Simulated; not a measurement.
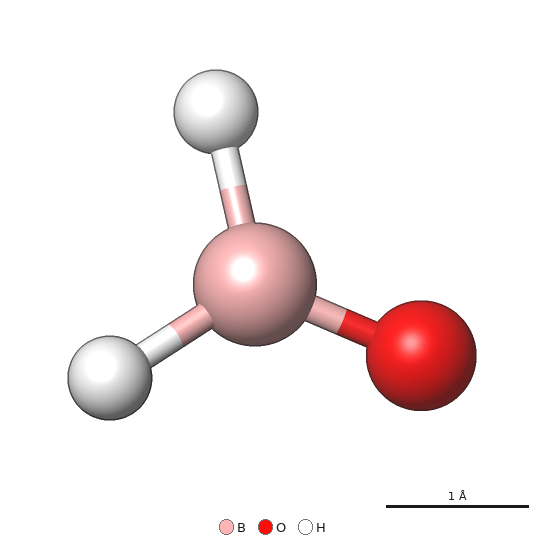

A ball-and-stick model of a molecule.

The species has charge −1 and is a spin singlet. Computed geometry: PBE0-D4/def2-TZVPD optimisation. No frequency run is at hand to confirm it as a minimum.

Question: Which formula does it have?

Answer: BH2O(-), 4 atoms: 1 boron, 2 hydrogen and 1 oxygen.

Question: How many sets of symmetry-equivalent atoms are there?

Answer: 3: 1 B, 1 O, 2 H.

Question: Give a SMILES string for it.

Answer: B[O-]

Question: What is the point group of this geometry?

Answer: C2v.

Question: How many bonds of each kind are drawn?

Answer: 2 B–H, 1 B–O.

Time and hardware: the PBE0-D4/def2-TZVPD relaxation behind this (4 atoms in its input) took 4 s on 2 threads of Arm Neoverse V1. The host was shared with other jobs. The program was a development build.
